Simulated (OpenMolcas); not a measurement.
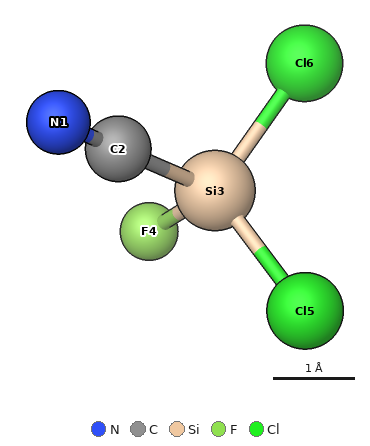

Fig. 1: The structure (ball-and-stick view, seen at a tilt; atoms are numbered from 1 in the order of the input). Bond lengths as drawn: Cl–Si 2.01 Å, C–N 1.15 Å, C–Si 1.83 Å and F–Si 1.57 Å.

# Excited-state calculation, with input and output: CCl2FNSi (part 1 of 4)

System: CCl2FNSi.
Method: CASPT2/ANO-R1, sfX2C (OpenMolcas 26.06).

The geometry comes from this level: PBE0-D4/def2-TZVP.

Output
```
--- Start Module: gateway ---

                                              &GATEWAY

                       available to each process: 1.9 GB of memory, 1 thread

++    Symmetry information:
      ---------------------

                    Character Table for C1

                             E
                    a        1  x, y, xy, Rz, z, xz, Ry, yz, Rx, I
--

++    Basis set information:
      ----------------------

      Basis set label: N.ANO-R...3S2P1D.

      Electronic valence basis set:
      ------------------
      Associated Effective Charge   7.000000 au
      Associated Actual Charge      7.000000 au
      Nuclear Model: Finite nucleus - Gaussian distribution
        Gaussian exponent, Xi/bohr**(-2):  6.28656E+08

      Shell  nPrim  nBasis  Cartesian Spherical Contaminant
         s      13       3        X
         p       8       2        X
         d       4       1                 X

      Basis set label: C.ANO-R...3S2P1D.

      Electronic valence basis set:
      ------------------
      Associated Effective Charge   6.000000 au
      Associated Actual Charge      6.000000 au
      Nuclear Model: Finite nucleus - Gaussian distribution
        Gaussian exponent, Xi/bohr**(-2):  6.80775E+08

      Shell  nPrim  nBasis  Cartesian Spherical Contaminant
         s      12       3        X
         p       7       2        X
         d       3       1                 X

      Basis set label: SI.ANO-R...4S3P1D.

      Electronic valence basis set:
      ------------------
      Associated Effective Charge  14.000000 au
      Associated Actual Charge     14.000000 au
      Nuclear Model: Finite nucleus - Gaussian distribution
        Gaussian exponent, Xi/bohr**(-2):  4.34677E+08

      Shell  nPrim  nBasis  Cartesian Spherical Contaminant
         s      16       4        X
         p      11       3        X
         d       7       1                 X

      Basis set label: F.ANO-R...3S2P1D.

      Electronic valence basis set:
      ------------------
      Associated Effective Charge   9.000000 au
      Associated Actual Charge      9.000000 au
      Nuclear Model: Finite nucleus - Gaussian distribution
        Gaussian exponent, Xi/bohr**(-2):  5.35469E+08

      Shell  nPrim  nBasis  Cartesian Spherical Contaminant
         s      13       3        X
         p       8       2        X
         d       4       1                 X

      Basis set label: CL.ANO-R...4S3P1D.

      Electronic valence basis set:
      ------------------
      Associated Effective Charge  17.000000 au
      Associated Actual Charge     17.000000 au
      Nuclear Model: Finite nucleus - Gaussian distribution
        Gaussian exponent, Xi/bohr**(-2):  3.84638E+08

      Shell  nPrim  nBasis  Cartesian Spherical Contaminant
         s      17       4        X
         p      11       3        X
         d       7       1                 X
--

++    Molecular structure info:
      -------------------------

                    ************************************************
                    **** Cartesian Coordinates / bohr, angstrom ****
                    ************************************************

     Center  Label                x              y              z                     x              y              z
        1      N1               3.311934      -2.571917       2.105533              1.752600      -1.361000       1.114200
        2      C2               1.744406      -1.442428       1.107191              0.923100      -0.763300       0.585900
        3      SI3             -0.721686       0.397409      -0.471298             -0.381900       0.210300      -0.249400
        4      F4              -2.780732      -1.515371      -1.433924             -1.471500      -0.801900      -0.758800
        5      CL5              0.799165       2.224397      -3.425129              0.422900       1.177100      -1.812500
        6      CL6             -2.273530       2.786779       2.030133             -1.203100       1.474700       1.074300

                    ***************************************
                    *    InterNuclear Distances / bohr    *
                    ***************************************

               1 N1            2 C2            3 SI3           4 F4            5 CL5           6 CL6
    1 N1       0.000000
    2 C2       2.174759        0.000000
    3 SI3      5.632677        3.458069        0.000000
    4 F4       7.124930        5.190324        2.970698        0.000000
    5 CL5      7.739952        5.906014        3.791568        5.546749        0.000000
    6 CL6      7.740718        5.906083        3.791366        5.546661        6.286303        0.000000

                    *******************************************
                    *    InterNuclear Distances / angstrom    *
                    *******************************************

               1 N1            2 C2            3 SI3           4 F4            5 CL5           6 CL6
    1 N1       0.000000
    2 C2       1.150833        0.000000
    3 SI3      2.980684        1.829931        0.000000
    4 F4       3.770350        2.746601        1.572026        0.000000
    5 CL5      4.095806        3.125328        2.006411        2.935213        0.000000
    6 CL6      4.096212        3.125365        2.006305        2.935166        3.326568        0.000000
--

            Nuclear Potential Energy            414.63722002 au

--- Stop Module: gateway /rc=_RC_ALL_IS_WELL_ ---
--- Module gateway spent 1 second ---

--- Start Module: seward ---

                                              &SEWARD

                       available to each process: 1.9 GB of memory, 1 thread

               SEWARD will generate:
                  Multipole Moment integrals up to order  2
                  Kinetic Energy integrals
                  Nuclear Attraction integrals (finite nuclei - Gaussian type)
                  One-Electron Hamiltonian integrals
                  Velocity integrals
                  Relativistic X2C integrals
                  Orbital angular momentum around ( -0.4007   0.7294  -0.3249 )
                  Velocity quadrupole around ( -0.4007   0.7294  -0.3249 )
                  Atomic mean-field integrals
                  RI decomposed two-electron repulsion integrals stored Cholesky style
                   - acCD auxiliary basis
                   - CD Threshold:   1.00E-04

                   Integrals are discarded if absolute value <: 1.00E-14
                   Integral cutoff threshold is set to       <: 1.00E-16

            Nuclear Potential Energy            414.63722002 au

      Basis set specifications :
      Symmetry species         a
      Basis functions           96

--- Stop Module: seward /rc=_RC_ALL_IS_WELL_ ---
--- Module seward spent 3 seconds ---

--- Start Module: rasscf ---

                                              &RASSCF

                       available to each process: 1.9 GB of memory, 1 thread

      Header of the ONEINT file:
      --------------------------

      OrdInt status: non-squared

      Cartesian coordinates in angstrom:
      -----------------------------------------------------
      No.  Label        X            Y            Z
      -----------------------------------------------------
       1   N1         1.75260000  -1.36100000   1.11420000
       2   C2         0.92310000  -0.76330000   0.58590000
       3   SI3       -0.38190000   0.21030000  -0.24940000
       4   F4        -1.47150000  -0.80190000  -0.75880000
       5   CL5        0.42290000   1.17710000  -1.81250000
       6   CL6       -1.20310000   1.47470000   1.07430000
      -----------------------------------------------------
      Nuclear repulsion energy =  414.63722002

++    Wave function specifications:
      -----------------------------

      Number of closed shell electrons          64
      Number of electrons in active shells       6
      Max number of holes in RAS1 space          0
      Max nr of electrons in RAS3 space          0
      Number of inactive orbitals               32
      Number of active orbitals                  5
      Number of secondary orbitals              59
      Spin quantum number                      0.0
      State symmetry                             1
--

++    Orbital specifications:
      -----------------------

      Symmetry species                           1
                                                 a
      Frozen orbitals                            0
      Inactive orbitals                         32
      Active orbitals                            5
      RAS1 orbitals                              0
      RAS2 orbitals                              5
      RAS3 orbitals                              0
      Secondary orbitals                        59
      Deleted orbitals                           0
      Number of basis functions                 96
--

++    CI expansion specifications:
      ----------------------------

      Number of CSFs                            50
      Number of spin combinations               55
      Number of determinants                   100
      Number of root(s) required                 3
      Root chosen for geometry opt.              3
      CI roots used                              1     2     3
      weights                                0.333 0.333 0.333
      highest root included in the CI            3
      max. size of the explicit Hamiltonian     50
--

++    Optimization specifications:
      ----------------------------

      RASSCF algorithm: LK RI/DF
      Maximum number of macro iterations       200
      Maximum number of SX iterations          100
      Threshold for RASSCF energy            1.000E-08
      Threshold for max MO rotation          1.000E-01
      Threshold for max BLB element          1.000E-04
      Level shift parameter                  5.000E-01
      Make Quasi-Newton update
--

      The MO-coefficients are taken from the file:
      step2.RasOrb
      Title: RASSCF average (pseudo-natural) orbitals

      Total molecular charge    0.00

      ************************************************************************************************************************
      *                                            Wave function control section                                             *
      ************************************************************************************************************************

                                         RASSCF iterations: Energy and convergence statistics
                                         ----------------------------------------------------

          iter iter root      energy       change     param      element    value   shift minimum  type update hh:mm:ss
 Nr of preliminary CI iterations:   1
      Total energies have been shifted. Add                -1000.00 au
        1   1    3    0  -403.28511388    0.00E+00   1.89E-05   27  40 1  2.91E-06   0.31   0.00    SX    NO    0:00:00
        2   1    3    0  -403.28511388   -4.79E-10   9.06E-06   36  42 1  1.98E-06   0.31   0.00    SX    NO    0:00:00
        3   1    3    0  -403.28511388   -2.06E-10   6.42E-06   36  42 1  1.67E-06   0.31   0.00    SX    NO    0:00:00
        4   1    3    0  -403.28511388   -1.18E-10   5.37E-06   36  42 1  1.40E-06   0.31   0.00    SX    NO    0:00:00
      Convergence after  4 iterations
        5   1    3    0  -403.28511388   -8.03E-11   5.37E-06   36  42 1  1.18E-06   0.31   0.00    SX    NO    0:00:00

      ************************************************************************************************************************
                                                      Wave function printout:
                       occupation of active orbitals, and spin coupling of open shells (u,d: Spin up or down)
      ************************************************************************************************************************

      Note: transformation to natural orbitals
      has been made, which may change the order of the CSFs.

      printout of CI-coefficients larger than  0.05 for root  1
      energy=   -1403.515782
      conf/sym  11111     Coeff  Weight
             1  22200  -0.99580 0.99162

      printout of CI-coefficients larger than  0.05 for root  2
      energy=   -1403.176447
      conf/sym  11111     Coeff  Weight
             7  2u2d0  -0.87827 0.77135
             9  2u20d   0.06117 0.00374
            15  u22d0   0.08621 0.00743
            16  u2d20  -0.05801 0.00337
            17  u220d  -0.44975 0.20227

      printout of CI-coefficients larger than  0.05 for root  3
      energy=   -1403.163112
      conf/sym  11111     Coeff  Weight
             7  2u2d0   0.07442 0.00554
             9  2u20d   0.77967 0.60789
            15  u22d0   0.60494 0.36595
            17  u220d   0.08189 0.00671

      Natural orbitals and occupation numbers for root  1
      sym 1:   1.999616   1.998546   1.993617   0.006762   0.001459

      Natural orbitals and occupation numbers for root  2
      sym 1:   1.799279   1.197349   1.992361   0.813486   0.197525

      Natural orbitals and occupation numbers for root  3
      sym 1:   1.661632   1.340786   1.989418   0.346827   0.661338

      ************************************************************************************************************************
      *                                                    Final results                                                     *
      ************************************************************************************************************************

++    Final optimization conditions:
      ------------------------------

      Average CI energy                           -1403.28511388
      RASSCF energy for state  3                  -1403.16311239
      Super-CI energy                                -0.00000000
      RASSCF energy change                           -0.00000000
      Max change in MO coefficients               4.553E-06
      Max non-diagonal density matrix element     5.366E-06
      Maximum BLB matrix element                  1.176E-06
      (orbital pair  36,  42 in symmetry   1)
      Norm of electronic gradient            1.003E-01
--

      Final state energy(ies):
      ------------------------

::    RASSCF root number  1 Total energy:  -1403.51578218
::    RASSCF root number  2 Total energy:  -1403.17644707
::    RASSCF root number  3 Total energy:  -1403.16311239
      Von Neumann Entropy (Root   1) =  0.04128

      Mulliken population analysis for root number:  1
      -----------------------------------------------

++    Molecular charges:
      ------------------

      Mulliken charges per centre
      ---------------------------

                N1      C2      SI3     F4      CL5     CL6
      Total    7.1133  5.9789 13.2308  9.3555 17.1267 17.1948

      N-E     -0.1133  0.0211  0.7692 -0.3555 -0.1267 -0.1948

      Total electronic charge=   70.000000

      Total            charge=   -0.000000
--

      Expectation values of various properties for root number:  1
      -----------------------------------------------------------

++    Molecular properties:
      ---------------------

      Charge (e):
                      =   -0.0000
      Dipole Moment (debye):
      Origin of the operator (angstrom)=   -0.2120    0.3860   -0.1719
                   X= -7.6593E-01               Y=  1.3834E+00               Z= -1.0958E+00           Total=  1.9239E+00
      Quadrupole Moment (debye*angstrom):
      Origin of the operator (angstrom)=   -0.2120    0.3860   -0.1719
                  XX= -5.9398E+01              XY=  3.1775E+00              XZ= -3.7802E+00              YY= -5.7712E+01
                  YZ=  1.6957E+00              ZZ= -5.4995E+01
      In traceless form (debye*angstrom)
                  XX= -3.0440E+00              XY=  4.7663E+00              XZ= -5.6703E+00              YY= -5.1550E-01
                  YZ=  2.5436E+00              ZZ=  3.5594E+00
--

      LoProp population analysis for root number:  1
      -----------------------------------------------

++    LoProp analysis:
      ----------------

++    Static properties:
      ------------------

      LoProp Charges per center

                   N1       C2       SI3      F4       CL5      CL6
      Nuclear      7.0000   6.0000  14.0000   9.0000  17.0000  17.0000
      Electronic  -7.0726  -6.2343 -12.7785  -9.4432 -17.2039 -17.2675

      Total       -0.0726  -0.2343   1.2215  -0.4432  -0.2039  -0.2675
--

      Natural Bond Order analysis for root number:  1

++    Natural Bond Order analysis
      ---------------------------
      Based on LoProp computed density
      -------------------------------------------------------------------------------------
      Atom A       Atom B       Bond Order
        C2           SI3            0.786
      -------------------------------------------------------------------------------------
      NBO located      1.572 electrons involved in    1 bonds.
      NBO located      0.998 non-bonded electrons on atom N1
      NBO located      0.989 non-bonded electrons on atom C2
      NBO located      0.971 non-bonded electrons on atom SI3
      NBO located      1.000 non-bonded electrons on atom SI3
      NBO located      0.997 non-bonded electrons on atom SI3
      NBO located      0.998 non-bonded electrons on atom SI3
      NBO located      0.998 non-bonded electrons on atom SI3
      NBO located      1.000 non-bonded electrons on atom F4
      NBO located      1.013 non-bonded electrons on atom F4
      NBO located      0.998 non-bonded electrons on atom CL5
      NBO located      1.000 non-bonded electrons on atom CL5
      NBO located      1.000 non-bonded electrons on atom CL5
      NBO located      1.000 non-bonded electrons on atom CL5
      NBO located      1.000 non-bonded electrons on atom CL5
      NBO located      0.998 non-bonded electrons on atom CL6
      NBO located      1.000 non-bonded electrons on atom CL6
      NBO located      1.000 non-bonded electrons on atom CL6
      NBO located      1.000 non-bonded electrons on atom CL6
      NBO located      1.000 non-bonded electrons on atom CL6
      The remaining   17.024 electrons are to be considered as diffuse
--

--

      Von Neumann Entropy (Root   2) =  1.44361
```

Time and hardware: the OpenMolcas run behind this (6 atoms in its input) took 19 s on one thread of AMD EPYC 7R43 (Zen 3). Command: `pymolcas step3.inp > step3.log`. The host was shared, so the time is rough.
